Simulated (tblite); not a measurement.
Geometry relaxation, with input and output: C$_{6}$H$_{10}$OSi (part 1 of 2)

- system: C$_{6}$H$_{10}$OSi
- method: GFN2-xTB geometry optimisation, gas phase (tblite 0.8.0)

It belongs to a series of runs on one base structure; here: constitutional isomer.

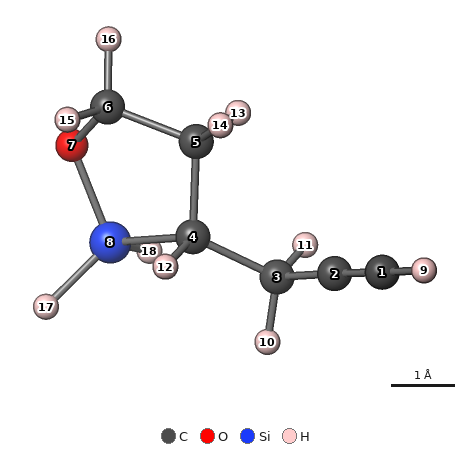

*The structure as given in the input (ball-and-stick view, seen at a tilt; atoms are numbered from 1 in the order of the input).*

### Key numbers

- outcome: converged
- total energy: −645.4193 eV
- hardware: 1 CPU thread, shared host
- peak memory: 0.18 GiB

### The input
```
{"job": {"kind": "relax", "xc": "GFN2-xTB", "basis": "xTB"}, "charge": 0, "multiplicity": 1}
C      3.491200    -0.153000     0.354600
C      2.429900    -0.480100    -0.135900
C      1.161700    -0.899700    -0.716000
C     -0.029400    -0.437800     0.128600
C     -0.242900     1.088600     0.156800
C     -1.713600     1.343100     0.539800
O     -2.560900     0.432100    -0.176900
Si    -1.743600    -1.006600    -0.482700
H      4.418400     0.142600     0.783100
H      1.141100    -1.990000    -0.814800
H      1.070900    -0.494500    -1.738500
H      0.075300    -0.803800     1.171700
H     -0.072000     1.504700    -0.843800
H      0.450900     1.592600     0.833700
H     -1.863100     1.205000     1.621300
H     -2.009200     2.369000     0.306600
H     -2.284200    -2.118700     0.338500
H     -1.729400    -1.287100    -1.944300
```

The first line tells a small driver script what to run in tblite; the rest is the geometry in Å.

Launch command:
```bash
OMP_NUM_THREADS=1 python <driver script> task.json out
```

### Output
```
step      E/eV     max force
  0    -645.27903    1.559
  1    -645.28913    3.853
  2    -645.36878    0.370
  3    -645.38125    0.336
  4    -645.39302    0.205
  5    -645.39707    0.173
  6    -645.40216    0.120
  7    -645.40459    0.124
  8    -645.40653    0.111
  9    -645.40761    0.073
 10    -645.40860    0.064
 11    -645.40951    0.067
 12    -645.41029    0.064
 13    -645.41079    0.048
 14    -645.41115    0.040
 15    -645.41152    0.044
 16    -645.41196    0.049
 17    -645.41241    0.050
 18    -645.41280    0.048
 19    -645.41312    0.047
 20    -645.41345    0.047
 21    -645.41386    0.054
 22    -645.41436    0.054
 23    -645.41489    0.048
 24    -645.41536    0.050
 25    -645.41574    0.049
 26    -645.41607    0.041
 27    -645.41633    0.040
 28    -645.41651    0.025
 29    -645.41663    0.020
 30    -645.41673    0.026
 31    -645.41683    0.032
 32    -645.41693    0.029
 33    -645.41702    0.021
 34    -645.41711    0.024
 35    -645.41722    0.038
 36    -645.41734    0.038
 37    -645.41746    0.023
 38    -645.41755    0.030
 39    -645.41764    0.031
 40    -645.41777    0.041
 41    -645.41791    0.039
 42    -645.41801    0.021
 43    -645.41807    0.020
 44    -645.41811    0.018
 45    -645.41817    0.025
 46    -645.41824    0.020
 47    -645.41831    0.018
 48    -645.41837    0.019
 49    -645.41843    0.026
 50    -645.41850    0.028
 51    -645.41856    0.017
 52    -645.41860    0.015
 53    -645.41865    0.017
 54    -645.41871    0.025
 55    -645.41878    0.025
 56    -645.41885    0.018
 57    -645.41890    0.015
 58    -645.41895    0.022
 59    -645.41902    0.026
 60    -645.41908    0.023
 61    -645.41914    0.017
 62    -645.41918    0.015
 63    -645.41921    0.013
 64    -645.41923    0.011
 65    -645.41925    0.010
 66    -645.41927    0.010
```

### Trajectory as extended XYZ (Å, eV, eV/Å), 27 of the 67 frames kept, from step=0 to step=66
```
18
Properties=species:S:1:pos:R:3:forces:R:3 step=0 energy=-645.27903
C     3.4912   -0.1530    0.3546   -1.2120  -0.3450  -0.5400
C     2.4299   -0.4801   -0.1359    1.4140   0.3400   0.5630
C     1.1617   -0.8997   -0.7160    0.0600   0.2650  -0.0300
C    -0.0294   -0.4378    0.1286   -0.4320   0.0710   0.3510
C    -0.2429    1.0886    0.1568   -0.0130  -0.0860  -0.0360
C    -1.7136    1.3431    0.5398    0.1090  -0.2260  -0.1160
O    -2.5609    0.4321   -0.1769    1.2850  -0.5760   0.2630
Si   -1.7436   -1.0066   -0.4827   -0.8050   0.3150  -0.2840
H     4.4184    0.1426    0.7831   -0.4930  -0.1410  -0.2150
H     1.1411   -1.9900   -0.8148    0.0780   0.0350   0.1460
H     1.0709   -0.4945   -1.7385    0.0680   0.0140   0.2880
H     0.0753   -0.8038    1.1717    0.2510   0.2350  -0.4130
H    -0.0720    1.5047   -0.8438   -0.0550  -0.1470   0.0770
H     0.4509    1.5926    0.8337   -0.1410  -0.0240   0.0740
H    -1.8631    1.2050    1.6213    0.0170  -0.1440  -0.1820
H    -2.0092    2.3690    0.3066   -0.1070  -0.0890  -0.1820
H    -2.2842   -2.1187    0.3385    0.1040   0.3580  -0.2610
H    -1.7294   -1.2871   -1.9443   -0.1280   0.1460   0.4960
18
Properties=species:S:1:pos:R:3:forces:R:3 step=3 energy=-645.38125
C     3.4829   -0.1541    0.3518   -0.3060  -0.0700  -0.1210
C     2.4368   -0.4815   -0.1362    0.0420   0.0150   0.0330
C     1.1644   -0.8906   -0.7095   -0.1530   0.0140   0.0370
C    -0.0433   -0.4358    0.1320    0.0000  -0.0350  -0.0970
C    -0.2425    1.0859    0.1580    0.0590  -0.0060  -0.0040
C    -1.7051    1.3378    0.5368    0.1790   0.0280   0.0430
O    -2.5169    0.4151   -0.1663    0.0770   0.0410   0.0630
Si   -1.7665   -1.0008   -0.4922    0.1650  -0.1000   0.0170
H     4.3984    0.1368    0.7744   -0.0260  -0.0050  -0.0110
H     1.1453   -1.9847   -0.8071    0.0560   0.1210   0.1470
H     1.0744   -0.4917   -1.7277    0.0530   0.0870   0.1220
H     0.0868   -0.7952    1.1597    0.1340   0.0800  -0.0470
H    -0.0742    1.4978   -0.8416   -0.0150  -0.0940   0.0020
H     0.4444    1.5913    0.8372   -0.0440  -0.0170   0.0860
H    -1.8619    1.1981    1.6138    0.0450  -0.0920  -0.0430
H    -2.0143    2.3618    0.2975   -0.0750  -0.1620  -0.1650
H    -2.2810   -2.1033    0.3271   -0.0420   0.1210  -0.0990
H    -1.7364   -1.2806   -1.9258   -0.1490   0.0740   0.0360
18
Properties=species:S:1:pos:R:3:forces:R:3 step=5 energy=-645.39707
C     3.4730   -0.1552    0.3489   -0.0510   0.0070  -0.0020
C     2.4297   -0.4839   -0.1389    0.0050   0.0600   0.0810
C     1.1573   -0.8875   -0.7048   -0.0050   0.0130  -0.1010
C    -0.0456   -0.4366    0.1270    0.0840   0.0360   0.1460
C    -0.2381    1.0846    0.1587    0.0590  -0.0060  -0.0290
C    -1.6930    1.3379    0.5382   -0.0450  -0.0660  -0.0140
O    -2.5030    0.4133   -0.1605   -0.0680  -0.0440  -0.0310
Si   -1.7608   -1.0045   -0.4929    0.1070   0.0870   0.0370
H     4.3906    0.1347    0.7709   -0.0630  -0.0210  -0.0350
H     1.1496   -1.9768   -0.7959   -0.0070  -0.0580   0.0740
H     1.0782   -0.4848   -1.7188   -0.0010   0.0750  -0.0120
H     0.0981   -0.7885    1.1549    0.0600   0.0250  -0.0030
H    -0.0753    1.4906   -0.8418    0.0370  -0.0190  -0.0360
H     0.4406    1.5898    0.8435    0.0500  -0.0140   0.0620
H    -1.8583    1.1909    1.6102    0.0770  -0.0200   0.0540
H    -2.0201    2.3499    0.2848   -0.0180  -0.0430  -0.0990
H    -2.2838   -2.0932    0.3189   -0.0970  -0.0520   0.0240
H    -1.7480   -1.2744   -1.9206   -0.1230   0.0390  -0.1150
18
Properties=species:S:1:pos:R:3:forces:R:3 step=8 energy=-645.40653
C     3.4641   -0.1537    0.3486    0.0390   0.0300   0.0350
C     2.4201   -0.4798   -0.1348   -0.0130   0.0210  -0.0120
C     1.1549   -0.8857   -0.7081    0.0280  -0.0060   0.0210
C    -0.0378   -0.4331    0.1337   -0.0200  -0.0250  -0.0140
C    -0.2310    1.0851    0.1589   -0.0330   0.0140   0.0190
C    -1.6905    1.3317    0.5367   -0.0170  -0.0050  -0.0240
O    -2.5016    0.4074   -0.1594    0.0100  -0.0410   0.0110
Si   -1.7488   -1.0033   -0.4919   -0.0720  -0.0770  -0.0350
H     4.3813    0.1320    0.7664    0.0400   0.0210   0.0290
H     1.1508   -1.9773   -0.7819   -0.0240  -0.0010  -0.0370
H     1.0794   -0.4719   -1.7172   -0.0270  -0.0190  -0.0310
H     0.1140   -0.7831    1.1576    0.0490  -0.0120   0.0750
H    -0.0700    1.4841   -0.8455    0.0610   0.0140   0.0270
H     0.4438    1.5873    0.8527    0.0130   0.0070  -0.0320
H    -1.8465    1.1850    1.6123    0.0350   0.0330  -0.0310
H    -2.0252    2.3366    0.2664    0.0090  -0.0040   0.0060
H    -2.2958   -2.0909    0.3149   -0.0170   0.0020  -0.0220
H    -1.7702   -1.2644   -1.9276   -0.0600   0.0490   0.0150
18
Properties=species:S:1:pos:R:3:forces:R:3 step=10 energy=-645.40860
C     3.4639   -0.1514    0.3507   -0.0180   0.0090   0.0030
C     2.4191   -0.4763   -0.1333    0.0540   0.0120  -0.0130
C     1.1563   -0.8857   -0.7089   -0.0390   0.0100   0.0220
C    -0.0366   -0.4339    0.1364   -0.0400  -0.0500  -0.0070
C    -0.2312    1.0860    0.1596    0.0100  -0.0490  -0.0110
C    -1.6922    1.3294    0.5344    0.0420   0.0190  -0.0100
O    -2.5021    0.4030   -0.1589    0.0080  -0.0030   0.0300
Si   -1.7504   -1.0072   -0.4935    0.0090  -0.0270   0.0230
H     4.3820    0.1329    0.7673    0.0380   0.0270   0.0340
H     1.1491   -1.9785   -0.7815    0.0020   0.0400  -0.0410
H     1.0775   -0.4703   -1.7194   -0.0130  -0.0490   0.0310
H     0.1208   -0.7828    1.1633    0.0130   0.0120  -0.0260
H    -0.0640    1.4840   -0.8447    0.0360   0.0060   0.0330
H     0.4461    1.5872    0.8527   -0.0250   0.0030  -0.0270
H    -1.8409    1.1864    1.6113   -0.0040   0.0230  -0.0290
H    -2.0256    2.3338    0.2626   -0.0110   0.0040   0.0030
H    -2.3006   -2.0916    0.3132   -0.0170  -0.0210  -0.0140
H    -1.7800   -1.2587   -1.9297   -0.0450   0.0320  -0.0010
18
Properties=species:S:1:pos:R:3:forces:R:3 step=13 energy=-645.41079
C     3.4642   -0.1468    0.3547    0.0000   0.0100   0.0030
C     2.4212   -0.4721   -0.1341    0.0120  -0.0080  -0.0070
C     1.1555   -0.8844   -0.7070    0.0250  -0.0040  -0.0040
C    -0.0382   -0.4389    0.1386    0.0300   0.0140  -0.0040
C    -0.2299    1.0817    0.1591    0.0170  -0.0050  -0.0160
C    -1.6896    1.3284    0.5306    0.0060   0.0060   0.0060
O    -2.5008    0.3975   -0.1544   -0.0080   0.0140   0.0230
Si   -1.7517   -1.0131   -0.4928    0.0090   0.0300   0.0260
H     4.3847    0.1366    0.7715   -0.0290   0.0110   0.0040
H     1.1482   -1.9757   -0.7853    0.0310  -0.0050  -0.0100
H     1.0738   -0.4735   -1.7182   -0.0090  -0.0040   0.0150
H     0.1294   -0.7814    1.1662   -0.0340  -0.0120  -0.0320
H    -0.0534    1.4837   -0.8409    0.0060  -0.0180  -0.0250
H     0.4456    1.5865    0.8506   -0.0120  -0.0220   0.0200
H    -1.8353    1.1906    1.6075   -0.0180   0.0160   0.0150
H    -2.0272    2.3309    0.2577    0.0050   0.0080  -0.0180
H    -2.3084   -2.0955    0.3097   -0.0130  -0.0430  -0.0020
H    -1.7967   -1.2483   -1.9316   -0.0200   0.0120   0.0060
18
Properties=species:S:1:pos:R:3:forces:R:3 step=15 energy=-645.41152
C     3.4640   -0.1446    0.3561    0.0080   0.0100   0.0050
C     2.4230   -0.4715   -0.1353   -0.0150  -0.0090  -0.0060
C     1.1567   -0.8843   -0.7063    0.0300  -0.0190  -0.0150
C    -0.0370   -0.4399    0.1383    0.0090   0.0120  -0.0220
C    -0.2282    1.0797    0.1578   -0.0120   0.0340   0.0070
C    -1.6878    1.3290    0.5299   -0.0160   0.0050   0.0080
O    -2.5009    0.3970   -0.1509   -0.0030  -0.0040   0.0140
Si   -1.7514   -1.0132   -0.4904   -0.0330  -0.0110  -0.0040
H     4.3838    0.1389    0.7734   -0.0150   0.0150   0.0080
H     1.1505   -1.9748   -0.7876    0.0310  -0.0310   0.0050
H     1.0720   -0.4750   -1.7164    0.0000   0.0240  -0.0250
H     0.1294   -0.7819    1.1645   -0.0240  -0.0270   0.0180
H    -0.0495    1.4823   -0.8415    0.0010  -0.0160  -0.0280
H     0.4442    1.5846    0.8513    0.0140  -0.0150   0.0250
H    -1.8351    1.1933    1.6072    0.0000   0.0230   0.0120
H    -2.0273    2.3307    0.2548    0.0230   0.0030  -0.0170
H    -2.3117   -2.1000    0.3081    0.0120  -0.0040  -0.0200
H    -1.8036   -1.2440   -1.9314   -0.0100   0.0120   0.0350
18
Properties=species:S:1:pos:R:3:forces:R:3 step=18 energy=-645.41280
C     3.4634   -0.1392    0.3588   -0.0140   0.0000  -0.0080
C     2.4261   -0.4709   -0.1375   -0.0110   0.0050   0.0050
C     1.1610   -0.8866   -0.7080   -0.0350  -0.0040  -0.0150
C    -0.0348   -0.4417    0.1361   -0.0370  -0.0310   0.0000
C    -0.2262    1.0790    0.1561   -0.0040  -0.0210   0.0180
C    -1.6864    1.3307    0.5295    0.0040   0.0020  -0.0010
O    -2.5021    0.3953   -0.1422   -0.0050  -0.0100   0.0140
Si   -1.7544   -1.0146   -0.4859   -0.0050  -0.0090  -0.0110
H     4.3808    0.1461    0.7789    0.0030   0.0210   0.0130
H     1.1594   -1.9775   -0.7913    0.0120  -0.0090   0.0120
H     1.0692   -0.4750   -1.7169    0.0300   0.0110  -0.0260
H     0.1262   -0.7863    1.1630   -0.0020  -0.0090   0.0040
H    -0.0421    1.4776   -0.8450   -0.0190   0.0020   0.0310
H     0.4440    1.5791    0.8556    0.0200   0.0000  -0.0110
H    -1.8343    1.2026    1.6081    0.0200   0.0310  -0.0030
H    -2.0242    2.3309    0.2470    0.0190   0.0030  -0.0120
H    -2.3159   -2.1091    0.3024    0.0270   0.0200  -0.0130
H    -1.8185   -1.2342   -1.9269   -0.0010  -0.0030   0.0040
18
Properties=species:S:1:pos:R:3:forces:R:3 step=20 energy=-645.41345
C     3.4622   -0.1363    0.3598   -0.0170   0.0000  -0.0080
C     2.4261   -0.4702   -0.1382   -0.0120   0.0140   0.0120
C     1.1611   -0.8881   -0.7102   -0.0130   0.0110   0.0030
C    -0.0362   -0.4447    0.1350    0.0010  -0.0170   0.0110
C    -0.2257    1.0774    0.1568    0.0110  -0.0450   0.0050
C    -1.6856    1.3315    0.5292    0.0150  -0.0010   0.0010
O    -2.5029    0.3934   -0.1366   -0.0100   0.0070   0.0200
Si   -1.7568   -1.0159   -0.4848    0.0170   0.0280  -0.0040
H     4.3788    0.1513    0.7824   -0.0290   0.0090  -0.0040
H     1.1649   -1.9798   -0.7920   -0.0080   0.0200  -0.0010
H     1.0701   -0.4738   -1.7193    0.0250  -0.0180   0.0090
H     0.1246   -0.7895    1.1628    0.0010  -0.0080  -0.0230
H    -0.0398    1.4752   -0.8446   -0.0200   0.0050   0.0390
H     0.4457    1.5761    0.8571    0.0060  -0.0110  -0.0260
H    -1.8321    1.2100    1.6085    0.0120   0.0270   0.0040
H    -2.0210    2.3311    0.2416    0.0090   0.0010  -0.0130
H    -2.3160   -2.1121    0.2984    0.0100  -0.0090   0.0150
H    -1.8264   -1.2292   -1.9243    0.0020  -0.0130  -0.0400
18
Properties=species:S:1:pos:R:3:forces:R:3 step=23 energy=-645.41489
C     3.4571   -0.1295    0.3610   -0.0030   0.0130   0.0110
C     2.4227   -0.4664   -0.1381   -0.0230   0.0170   0.0160
C     1.1605   -0.8901   -0.7138    0.0410   0.0030   0.0240
C    -0.0386   -0.4535    0.1324    0.0330   0.0260  -0.0140
C    -0.2233    1.0680    0.1596   -0.0010   0.0240  -0.0100
C    -1.6814    1.3338    0.5295    0.0020   0.0010   0.0200
O    -2.5060    0.3904   -0.1198    0.0090   0.0050   0.0200
Si   -1.7609   -1.0154   -0.4840   -0.0160   0.0020  -0.0240
H     4.3690    0.1649    0.7897   -0.0330   0.0010  -0.0150
H     1.1757   -1.9817   -0.7939   -0.0390   0.0160  -0.0180
H     1.0763   -0.4742   -1.7233   -0.0150  -0.0330   0.0280
H     0.1209   -0.7994    1.1592    0.0150  -0.0320  -0.0090
H    -0.0382    1.4702   -0.8384    0.0060   0.0000  -0.0310
H     0.4510    1.5667    0.8568    0.0090  -0.0290   0.0030
H    -1.8255    1.2315    1.6105   -0.0090   0.0110   0.0230
H    -2.0113    2.3314    0.2272    0.0120  -0.0120  -0.0090
H    -2.3136   -2.1200    0.2916    0.0010  -0.0070   0.0230
H    -1.8432   -1.2204   -1.9245    0.0110  -0.0070  -0.0380
18
Properties=species:S:1:pos:R:3:forces:R:3 step=25 energy=-645.41574
C     3.4531   -0.1245    0.3623   -0.0030   0.0180   0.0170
C     2.4196   -0.4627   -0.1366   -0.0080   0.0040   0.0120
C     1.1622   -0.8910   -0.7145   -0.0110  -0.0090   0.0050
C    -0.0383   -0.4574    0.1301   -0.0200   0.0100  -0.0150
C    -0.2216    1.0633    0.1604   -0.0010   0.0370  -0.0100
C    -1.6784    1.3353    0.5313    0.0010   0.0030   0.0160
O    -2.5074    0.3891   -0.1079    0.0180  -0.0160   0.0120
Si   -1.7641   -1.0147   -0.4851   -0.0100  -0.0250  -0.0190
H     4.3609    0.1736    0.7934    0.0200   0.0170   0.0080
H     1.1794   -1.9816   -0.7966   -0.0320  -0.0150  -0.0060
H     1.0792   -0.4772   -1.7237   -0.0230  -0.0070  -0.0040
H     0.1196   -0.8078    1.1557    0.0150  -0.0220  -0.0080
H    -0.0371    1.4673   -0.8366    0.0130  -0.0020  -0.0470
H     0.4550    1.5588    0.8566    0.0200  -0.0140   0.0210
H    -1.8222    1.2459    1.6135   -0.0090   0.0020   0.0180
H    -2.0044    2.3309    0.2179    0.0070  -0.0100   0.0010
H    -2.3118   -2.1253    0.2893    0.0090   0.0250   0.0000
H    -1.8524   -1.2157   -1.9278    0.0140   0.0040  -0.0010
18
Properties=species:S:1:pos:R:3:forces:R:3 step=28 energy=-645.41651
C     3.4491   -0.1182    0.3654   -0.0130   0.0130   0.0110
C     2.4164   -0.4593   -0.1337    0.0090  -0.0150   0.0010
C     1.1619   -0.8925   -0.7148   -0.0190  -0.0050  -0.0160
C    -0.0401   -0.4597    0.1273   -0.0070  -0.0090  -0.0010
C    -0.2198    1.0623    0.1599    0.0120  -0.0190  -0.0010
C    -1.6756    1.3364    0.5340    0.0090  -0.0020  -0.0070
O    -2.5067    0.3860   -0.0968    0.0010  -0.0060   0.0070
Si   -1.7668   -1.0158   -0.4878    0.0190   0.0090   0.0080
H     4.3561    0.1827    0.7970    0.0070   0.0160   0.0050
H     1.1783   -1.9831   -0.7989   -0.0120  -0.0110   0.0130
H     1.0789   -0.4803   -1.7245   -0.0130   0.0080  -0.0140
H     0.1202   -0.8165    1.1512   -0.0110   0.0100  -0.0160
H    -0.0347    1.4648   -0.8392    0.0050  -0.0040   0.0120
H     0.4605    1.5509    0.8581    0.0070   0.0000  -0.0070
H    -1.8201    1.2576    1.6176    0.0060  -0.0040  -0.0090
H    -1.9987    2.3294    0.2104   -0.0130   0.0020   0.0100
H    -2.3097   -2.1269    0.2878   -0.0010   0.0110  -0.0030
H    -1.8582   -1.2114   -1.9313    0.0120   0.0070   0.0060
18
Properties=species:S:1:pos:R:3:forces:R:3 step=30 energy=-645.41673
C     3.4472   -0.1153    0.3672   -0.0140   0.0090   0.0060
C     2.4157   -0.4595   -0.1330    0.0030  -0.0130  -0.0070
C     1.1607   -0.8934   -0.7159    0.0210  -0.0020  -0.0050
C    -0.0410   -0.4609    0.1261    0.0230   0.0010  -0.0040
C    -0.2185    1.0611    0.1598    0.0010  -0.0080   0.0020
C    -1.6742    1.3367    0.5344    0.0020  -0.0020  -0.0050
O    -2.5061    0.3846   -0.0929   -0.0050   0.0060   0.0030
Si   -1.7665   -1.0159   -0.4882    0.0010   0.0110   0.0030
H     4.3551    0.1865    0.7984   -0.0250   0.0060  -0.0060
H     1.1771   -1.9844   -0.7986   -0.0090   0.0020   0.0050
H     1.0779   -0.4806   -1.7258   -0.0070  -0.0030   0.0000
H     0.1197   -0.8184    1.1490   -0.0110   0.0050   0.0040
H    -0.0336    1.4636   -0.8394    0.0060  -0.0030   0.0150
H     0.4627    1.5485    0.8582    0.0020  -0.0030  -0.0130
H    -1.8190    1.2606    1.6181    0.0120  -0.0050  -0.0090
H    -1.9979    2.3290    0.2089   -0.0090  -0.0020   0.0080
H    -2.3090   -2.1263    0.2870   -0.0060  -0.0030   0.0030
H    -1.8590   -1.2095   -1.9315    0.0120   0.0060  -0.0010
18
Properties=species:S:1:pos:R:3:forces:R:3 step=33 energy=-645.41702
C     3.4422   -0.1096    0.3708   -0.0110   0.0000  -0.0050
C     2.4152   -0.4613   -0.1334    0.0000  -0.0030  -0.0180
C     1.1613   -0.8953   -0.7179   -0.0020  -0.0060   0.0080
C    -0.0400   -0.4628    0.1239   -0.0050   0.0030   0.0070
C    -0.2166    1.0585    0.1597   -0.0040   0.0150  -0.0020
C    -1.6717    1.3368    0.5345   -0.0030   0.0000   0.0060
O    -2.5062    0.3832   -0.0865    0.0000   0.0040  -0.0080
Si   -1.7663   -1.0150   -0.4883   -0.0120  -0.0080  -0.0030
H     4.3501    0.1937    0.8003   -0.0190   0.0090   0.0040
H     1.1748   -1.9863   -0.7981    0.0050  -0.0020  -0.0100
H     1.0758   -0.4818   -1.7275    0.0110  -0.0130   0.0050
H     0.1177   -0.8211    1.1466    0.0050  -0.0020   0.0180
H    -0.0307    1.4617   -0.8382    0.0060   0.0060  -0.0120
H     0.4664    1.5443    0.8569    0.0030   0.0030   0.0030
H    -1.8153    1.2651    1.6183    0.0130  -0.0080   0.0100
H    -1.9973    2.3281    0.2071    0.0060  -0.0030   0.0010
H    -2.3090   -2.1263    0.2859   -0.0040  -0.0020  -0.0020
H    -1.8592   -1.2056   -1.9322    0.0100   0.0050  -0.0010
```

Time and hardware: the GFN2-xTB geometry optimisation behind this (18 atoms in its input) needed 0.47 s (wall time) on one thread of Arm Neoverse V1. The machine was shared with other jobs, which can slow a run.
